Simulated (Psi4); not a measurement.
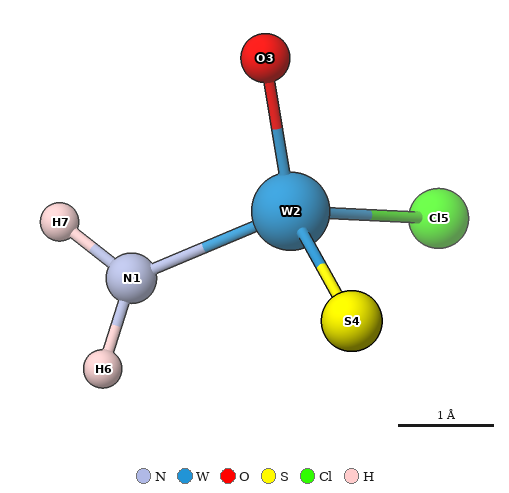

*The structure as given in the input (ball-and-stick view, seen at a tilt; atoms are numbered from 1 in the order of the input). Sticks mark near contacts.*

Bond lengths as drawn: Cl–W 2.27 Å, H–N 1.01 Å, N–W 1.92 Å, O–W 1.69 Å and S–W 2.13 Å.

# WNH2SClO: single-point calculation

WNH2SClO, computed with wB97M-V/def2-TZVPP, RKS, core potentials def2 (Psi4 1.11).

The geometry comes from this level: own PBE0/def2-TZVP.

Input (input.inp):
```
memory 3.3 GB

molecule {
  N     -0.542980     0.701960     0.827620
  W      0.431480    -0.352200    -0.446800
  O      1.596440    -1.230800     0.414580
  S     -0.939620    -1.660090    -1.421650
  Cl     1.465380     0.974050    -1.970290
  H     -1.526250     0.919460     0.756530
  H     -0.172690     0.927690     1.740040
  symmetry c1
}

set scf_type df
set dft_radial_points 99
set dft_spherical_points 590
set dft_vv10_postscf true

E, wfn = energy("wb97m-v/def2-TZVPP", return_wfn=True)
print_variables()
```

Hardware: 2 threads of AMD EPYC (Zen 3), 176 GiB of memory available, shared host.

Launch command:
```bash
psi4 -i input.inp -o input.out -n 2
```

The program's output:
```
Psi4 1.11 release

   => Loading Basis Set <=

    Name: DEF2-TZVPP
    Role: ORBITAL
    Keyword: BASIS

    !!!  WARNING: ECP capability is in beta. Please check occupations closely.  !!!

         ---------------------------------------------------------
                                   SCF
                              RKS Reference
                        2 Threads,   3147 MiB Core
         ---------------------------------------------------------

  ==> Geometry <==

    Molecular point group: c1
    Full point group: C1

    Geometry (in Angstrom), charge = 0, multiplicity = 1:

       Center              X                  Y                   Z               Mass
    ------------   -----------------  -----------------  -----------------  -----------------
         N           -0.955808694775     1.026442782233     1.449045367060    14.003074004430
         W            0.018651305225    -0.027717217767     0.174625367060   183.950930920000
         O            1.183611305225    -0.906317217767     1.036005367060    15.994914619570
         S           -1.352448694775    -1.335607217767    -0.800224632940    31.972071174400
         CL           1.052551305225     1.298532782233    -1.348864632940    34.968852682000
         H           -1.939078694775     1.243942782233     1.377955367060     1.007825032230
         H           -0.585518694775     1.252172782233     2.361465367060     1.007825032230

  Running in c1 symmetry.

  Rotational constants: A =      0.08186  B =      0.05774  C =      0.04718 [cm^-1]
  Rotational constants: A =   2454.06600  B =   1731.06198  C =   1414.35706 [MHz]
  Nuclear repulsion =  327.767808978591177

  Charge       = 0
  Multiplicity = 1
  Electrons    = 64
  Nalpha       = 32
  Nbeta        = 32

  ==> Algorithm <==

  SCF Algorithm Type is DF.
  DIIS enabled.
  MOM disabled.
  Fractional occupation disabled.
  Guess Type is SAD.
  Energy threshold   = 1.00e-06
  Density threshold  = 1.00e-06
  Integral threshold = 1.00e-12

  ==> Primary Basis <==

  Basis Set: DEF2-TZVPP
    Blend: DEF2-TZVPP
    Number of shells: 78
    Number of basis functions: 230
    Number of Cartesian functions: 269
    Spherical Harmonics?: true
    Max angular momentum: 4

  Core potential: DEF2-TZVPP
    Number of shells: 4
    Number of ECP primitives: 10
    Number of ECP core electrons: 60
    Max angular momentum: 3

  ==> DFT Potential <==

   => LibXC <=

    Version 7.1.2

   => Composite Functional: WB97M-V <=

    wB97M-V Hyb-GGA Exchange-Correlation Functional

    Deriv               =              1
    GGA                 =           TRUE
    Meta                =           TRUE

    Exchange Hybrid     =           TRUE
    MP2 Hybrid          =          FALSE

   => Exchange-Correlation Functionals <=

    1.0000   wB97M-V exchange-correlation functional

   => Exact (HF) Exchange <=

    0.8500            HF,LR [omega = 0.3000]
    0.1500               HF

   => LibXC Density Thresholds  <==

    XC_HYB_MGGA_XC_WB97M_V:  1.00E-13

   => VV10 Non-Local Parameters <=

    VV10 B              =     6.0000E+00
    VV10 C              =     1.0000E-02

   => Molecular Quadrature <=

    Radial Scheme          =       TREUTLER
    Pruning Scheme         =           NONE
    Nuclear Scheme         =       TREUTLER

    Blocking Scheme        =         OCTREE
    BS radius alpha        =              1
    Pruning alpha          =              1
    Radial Points          =             99
    Spherical Points       =            590
    Total Points           =         389149
    Total Blocks           =           2867
    Max Points             =            256
    Max Functions          =            211
    Weights Tolerance      =       1.00E-15

   => Loading Basis Set <=

    Name: (DEF2-TZVPP AUX)
    Role: JKFIT
    Keyword: DF_BASIS_SCF

  ==> Integral Setup <==

  DFHelper Memory: AOs need 0.753 GiB; user supplied 0.753 GiB.
  SCF_SUBTYPE=INCORE selected. In-core MEM_DF algorithm will be used.
  Using in-core AOs.

  ==> MemDFJK: Density-Fitted J/K Matrices <==

    J tasked:                   Yes
    K tasked:                   Yes
    wK tasked:                  Yes
    Omega:                3.000E-01
    Memory [MiB]:               771
    Algorithm:                 Core
    Schwarz Cutoff:           1E-12
    Mask sparsity (%):       7.8299
    Fitting Condition:        1E-10

   => Auxiliary Basis Set <=

  Basis Set: (DEF2-TZVPP AUX)
    Blend: DEF2-UNIVERSAL-JKFIT
    Number of shells: 183
    Number of basis functions: 673
    Number of Cartesian functions: 877
    Spherical Harmonics?: true
    Max angular momentum: 6

  Cached 33.3% of DFT collocation blocks in 1.411 [GiB].

  Minimum eigenvalue in the overlap matrix is 8.6186186718E-04.
  Reciprocal condition number of the overlap matrix is 1.3224354855E-04.
    Using symmetric orthogonalization.

  ==> Pre-Iterations <==

  SCF Guess: Superposition of Atomic Densities via on-the-fly atomic UHF (no occupation information).

   -------------------------
    Irrep   Nso     Nmo
   -------------------------
     A        230     230
   -------------------------
    Total     230     230
   -------------------------

  VV10: post-SCF option active

  ==> Iterations <==

                           Total Energy        Delta E     RMS |[F,P]|

   @DF-RKS iter SAD: -1055.77386317419905   -1.05577e+03   0.00000e+00
   @DF-RKS iter   1: -1056.31148174755481   -5.37619e-01   5.69565e-03 DIIS/ADIIS
   @DF-RKS iter   2: -1053.16820904892666    3.14327e+00   1.39958e-02 DIIS/ADIIS
   @DF-RKS iter   3: -1056.98531562294784   -3.81711e+00   1.50774e-03 DIIS/ADIIS
   @DF-RKS iter   4: -1057.01302513114251   -2.77095e-02   9.82869e-04 DIIS/ADIIS
   @DF-RKS iter   5: -1057.03102996343182   -1.80048e-02   2.05682e-04 DIIS/ADIIS
   @DF-RKS iter   6: -1057.03216511599658   -1.13515e-03   8.44950e-05 DIIS
   @DF-RKS iter   7: -1057.03240729578579   -2.42180e-04   3.96413e-05 DIIS
   @DF-RKS iter   8: -1057.03249654347201   -8.92477e-05   1.22701e-05 DIIS
   @DF-RKS iter   9: -1057.03250969750070   -1.31540e-05   4.75774e-06 DIIS
   @DF-RKS iter  10: -1057.03251206440359   -2.36690e-06   1.55408e-06 DIIS
   @DF-RKS iter  11: -1057.03251245832485   -3.93921e-07   7.20253e-07 DIIS
  Energy and wave function converged.

  ==> Computing Non-Self-Consistent VV10 Energy Correction <==

  ==> Post-Iterations <==

   Electrons on quadrature grid:
      Ntotal   =   63.9999999370 ; deviation = -6.301e-08

    Orbital Energies [Eh]
    ---------------------

    Doubly Occupied:

       1A   -101.884147     2A    -89.181299     3A    -19.371047
       4A    -14.548963     5A     -9.657943     6A     -8.111978
       7A     -7.359037     8A     -7.356164     9A     -7.355787
      10A     -6.019270    11A     -6.018352    12A     -6.016523
      13A     -3.205764    14A     -1.856893    15A     -1.841904
      16A     -1.838905    17A     -1.066558    18A     -1.010191
      19A     -0.949885    20A     -0.799867    21A     -0.654320
      22A     -0.582516    23A     -0.527476    24A     -0.522775
      25A     -0.514148    26A     -0.496412    27A     -0.478294
      28A     -0.446234    29A     -0.433693    30A     -0.416442
      31A     -0.377462    32A     -0.364669

    Virtual:

      33A     -0.020432    34A     -0.012851    35A      0.033028
      36A      0.033966    37A      0.045366    38A      0.063509
      39A      0.109978    40A      0.121653    41A      0.165103
      42A      0.184482    43A      0.204606    44A      0.245726
      45A      0.254711    46A      0.267505    47A      0.292328
      48A      0.312344    49A      0.326889    50A      0.328613
      51A      0.362553    52A      0.374504    53A      0.388508
      54A      0.408160    55A      0.411930    56A      0.416198
      57A      0.442406    58A      0.469052    59A      0.472565
      60A      0.481240    61A      0.493151    62A      0.496427
      63A      0.516976    64A      0.521005    65A      0.551590
      66A      0.555196    67A      0.595988    68A      0.609292
      69A      0.617270    70A      0.637143    71A      0.639999
      72A      0.681943    73A      0.709294    74A      0.722048
      75A      0.752081    76A      0.762739    77A      0.809035
      78A      0.815290    79A      0.848510    80A      0.890018
      81A      0.901810    82A      0.915972    83A      0.963138
      84A      0.966547    85A      0.985512    86A      1.043619
      87A      1.058717    88A      1.089526    89A      1.136747
      90A      1.150596    91A      1.182916    92A      1.197421
      93A      1.223710    94A      1.247276    95A      1.332609
      96A      1.427659    97A      1.444267    98A      1.468437
      99A      1.475023   100A      1.494216   101A      1.514404
     102A      1.550323   103A      1.570036   104A      1.580863
     105A      1.591073   106A      1.605899   107A      1.621033
     108A      1.647191   109A      1.657746   110A      1.698341
     111A      1.718353   112A      1.748815   113A      1.771725
     114A      1.784158   115A      1.811927   116A      1.836747
     117A      1.874589   118A      1.882906   119A      1.895786
     120A      1.907911   121A      1.917640   122A      1.941563
     123A      1.959212   124A      1.976193   125A      2.006047
     126A      2.028414   127A      2.044448   128A      2.073557
     129A      2.120406   130A      2.146340   131A      2.155804
     132A      2.164206   133A      2.175399   134A      2.191605
     135A      2.233867   136A      2.256271   137A      2.304927
     138A      2.305117   139A      2.316178   140A      2.321313
     141A      2.335270   142A      2.344297   143A      2.373513
     144A      2.399795   145A      2.424090   146A      2.466316
     147A      2.476928   148A      2.524910   149A      2.538071
     150A      2.578391   151A      2.688111   152A      2.724842
     153A      2.743049   154A      2.763543   155A      2.856199
     156A      2.862527   157A      2.932267   158A      2.955716
     159A      3.015733   160A      3.053971   161A      3.110624
     162A      3.185430   163A      3.229544   164A      3.232370
     165A      3.295223   166A      3.339668   167A      3.451481
     168A      3.534931   169A      3.543943   170A      3.634916
     171A      3.740431   172A      3.887404   173A      3.933017
     174A      3.978473   175A      4.018205   176A      4.133034
     177A      4.204424   178A      4.234921   179A      4.351354
     180A      4.488450   181A      4.524406   182A      4.636059
     183A      4.751298   184A      4.895391   185A      4.965934
     186A      5.225230   187A      5.235633   188A      5.347644
     189A      5.353555   190A      5.424459   191A      5.478040
     192A      5.507028   193A      5.519953   194A      5.604643
     195A      5.649767   196A      5.691065   197A      5.723850
     198A      6.074186   199A      6.417312   200A      6.428970
     201A      6.453150   202A      6.498941   203A      6.806966
     204A      6.825797   205A      6.837176   206A      6.852629
     207A      6.897938   208A      6.922130   209A      6.959388
     210A      7.026325   211A      8.169602   212A      8.170359
     213A      8.269609   214A      8.272406   215A      8.308188
     216A      9.054359   217A      9.060785   218A      9.352585
     219A     10.914826   220A     10.917073   221A     11.282543
     222A     19.012265   223A     25.154969   224A     32.862889
     225A     44.020031   226A     45.191019   227A     46.289819
     228A     46.798533   229A     70.714488   230A    583.686516

    Final Occupation by Irrep:
              A
    DOCC [    32 ]
    NA   [    32 ]
    NB   [    32 ]

  @DF-RKS Final Energy: -1056.78176885957669

   => Energetics <=

    Nuclear Repulsion Energy =            327.7678089785911766
    One-Electron Energy =               -2130.7226596274117583
    Two-Electron Energy =                 803.9631960493038605
    DFT Exchange-Correlation Energy =     -58.0407427954767883
    Empirical Dispersion Energy =           0.0000000000000000
    VV10 Nonlocal Energy =                  0.2506285354168907
    Total Energy =                      -1056.7817688595766867

Computation Completed

Properties will be evaluated at   0.000000,   0.000000,   0.000000 [a0]

Properties computed using the SCF density matrix

 Multipole Moments:

 ------------------------------------------------------------------------------------
     Multipole            Electronic (a.u.)      Nuclear  (a.u.)        Total (a.u.)
 ------------------------------------------------------------------------------------

 L = 1.  Multiply by 2.5417464519 to convert [e a0] to [Debye]
 Dipole X            :          5.4034489           -6.1058118           -0.7023629
 Dipole Y            :         -4.1368771            5.1929259            1.0560489
 Dipole Z            :         21.8556934          -21.0114047            0.8442887
 Magnitude           :                                                    1.5236064

 ------------------------------------------------------------------------------------

	total time  =        105 seconds =       1.75 minutes

  Variable Map:
  ----------------------------------------------------------------------------
  "CURRENT ENERGY"              =>   -1056.781768859577
  "CURRENT REFERENCE ENERGY"    =>   -1056.781768859577
  "DD SOLVATION ENERGY"         =>       0.000000000000
  "DFT FUNCTIONAL TOTAL ENERGY" =>   -1056.781768859577
  "DFT TOTAL ENERGY"            =>   -1056.781768859577
  "DFT VV10 ENERGY"             =>       0.250628535417
  "DFT XC ENERGY"               =>     -58.040742795477
  "GRID ELECTRONS ALPHA"        =>      31.999999968497
  "GRID ELECTRONS BETA"         =>      31.999999968497
  "GRID ELECTRONS TOTAL"        =>      63.999999936993
  "NUCLEAR REPULSION ENERGY"    =>     327.767808978591
  "ONE-ELECTRON ENERGY"         =>   -2130.722659627412
  "PCM POLARIZATION ENERGY"     =>       0.000000000000
  "PE ENERGY"                   =>       0.000000000000
  "SCF ITERATION ENERGY"        =>   -1057.032512458325
  "SCF ITERATIONS"              =>      11.000000000000
  "SCF TOTAL ENERGY"            =>   -1056.781768859577
  "TWO-ELECTRON ENERGY"         =>     803.963196049304
  "XC GRID RADIAL POINTS"       =>      99.000000000000
  "XC GRID SPHERICAL POINTS"    =>     590.000000000000
  "XC GRID TOTAL POINTS"        =>  389149.000000000000

  Array Variable Map:
  ----------------------------------------------------------------------------
  "CURRENT DIPOLE"              =>      -0.702362907928 ... 0.844288713511 1 by 3
  "SCF DIPOLE"                  =>      -0.702362907928 ... 0.844288713511 1 by 3
  "SCF TOTAL ENERGIES"          =>   -1055.773863174199 ... -1057.032512458325 1 by 12

    Psi4 run time: 0:01:45.15
```

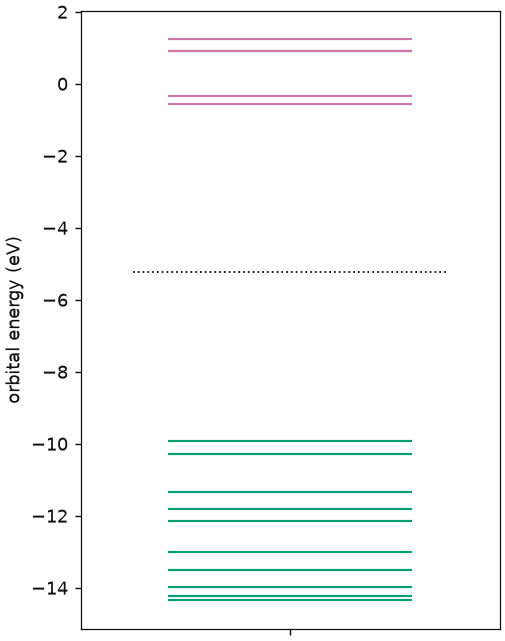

*Orbital energies near the frontier; the dotted line parts filled from empty levels, and levels within 0.02 eV of each other stand side by side.*

Highest filled −9.92 eV, lowest empty −0.56 eV, 9.36 eV apart.

Summary:

```csv
quantity,value
outcome,converged
total energy,−1056.781769 hartree
basis functions,230
HOMO,−9.92 eV
LUMO,−0.56 eV
dipole moment,3.87 D
wall time,1.8 min (CPU time 6.5 min)
peak memory,2.5 GiB
```
